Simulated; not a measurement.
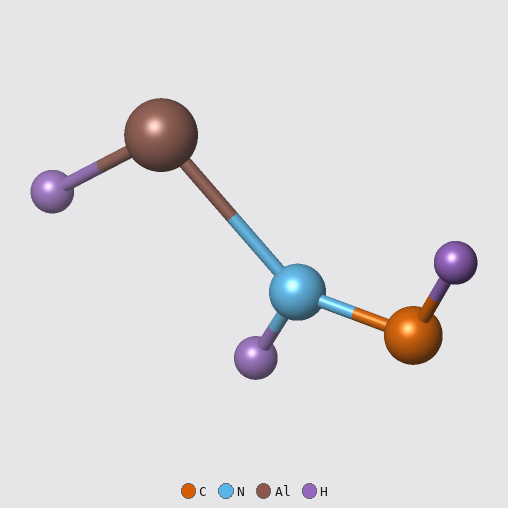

Simulated data, not a measurement (program: the program).

The picture shows a molecular structure as a ball-and-stick model. Every bond is drawn as one stick, whatever its order.

State: neutral, doublet.

Count the atoms of each element.

CH₃AlN, 6 atoms: 1 carbon, 3 hydrogen, 1 aluminium and 1 nitrogen.

How many atoms are distinct by symmetry?

6: 1 C, 1 N, 1 Al, 1 H, 1 H, 1 H.

Cost: the run behind this (6 atoms in its input) took 21 s of wall time on 2 threads of Intel Xeon Platinum 8259CL. The host was shared, and the program was a development build.
